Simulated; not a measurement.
# CH8AlN: the cost of one run

The runs use an electronic-structure code, Gaussian basis; PBE0-D4, def2-SVP first, then def2-TZVP.

153 further runs of the same task are left out: 1 that didn't finish, 152 set aside as unsound or not needed.

## Step 1: Starting geometry

The guess: 11 atoms, charge 0, spin multiplicity 1.

Atoms are counted from 1 here; the program's logs count them from 0.

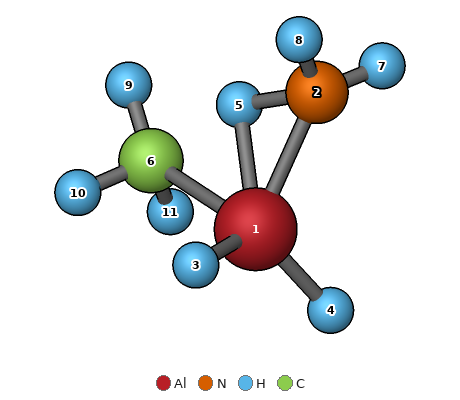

The starting geometry (aluminium red, nitrogen orange, hydrogen blue, carbon green); atoms are numbered from 1 in the order of the file.

As a file:

```xyz
11
charge 0, multiplicity 1
Al   -0.44530    0.01080   -0.98250
N     1.19550    0.87170   -0.49510
H    -0.23290   -1.17630   -1.96230
H    -1.58640    1.01100   -1.31600
H     0.55070    0.20380    0.40770
C    -0.57290   -0.65740    1.06270
H     1.30340    1.84410   -0.22460
H     2.12510    0.49150   -0.64380
H    -0.01080   -0.67040    2.00130
H    -0.77970   -1.71250    0.83980
H    -1.54670   -0.21610    1.31280
```

Distances that are to change: Al1–C6 2.16 Å, N2–H5 1.29 Å, Al1–N2 1.92 Å, H5–C6 1.56 Å.

## Step 2: Relaxing the guess with the reacting distances held

The input, hold/in.yaml:

```yaml
crystal:
  periodic: [false, false, false]
  atoms:
    - {symbol: Al, position_ang: [-0.445300, 0.010800, -0.982500]}
    - {symbol: N, position_ang: [1.195500, 0.871700, -0.495100]}
    - {symbol: H, position_ang: [-0.232900, -1.176300, -1.962300]}
    - {symbol: H, position_ang: [-1.586400, 1.011000, -1.316000]}
    - {symbol: H, position_ang: [0.550700, 0.203800, 0.407700]}
    - {symbol: C, position_ang: [-0.572900, -0.657400, 1.062700]}
    - {symbol: H, position_ang: [1.303400, 1.844100, -0.224600]}
    - {symbol: H, position_ang: [2.125100, 0.491500, -0.643800]}
    - {symbol: H, position_ang: [-0.010800, -0.670400, 2.001300]}
    - {symbol: H, position_ang: [-0.779700, -1.712500, 0.839800]}
    - {symbol: H, position_ang: [-1.546700, -0.216100, 1.312800]}
basis:
  gaussian: {orbitals: def2-SVP}
hamiltonian: {xc: pbe0, dispersion: d4}
relax: {f_tol: 0.04, max_steps: 150, escape_saddle: false, constraints: [{distance: [0, 5]}, {distance: [1, 4]}, {distance: [0, 1]}, {distance: [4, 5]}]}
```

On the command line:

```console
$ dft run in.yaml --threads 2 --pin off --events-out ev --progress --plain --max-ram 4352MiB
```

**Question.** How long does this run take on 2 threads of Arm Neoverse V1, shared host?

About 8.5 s.
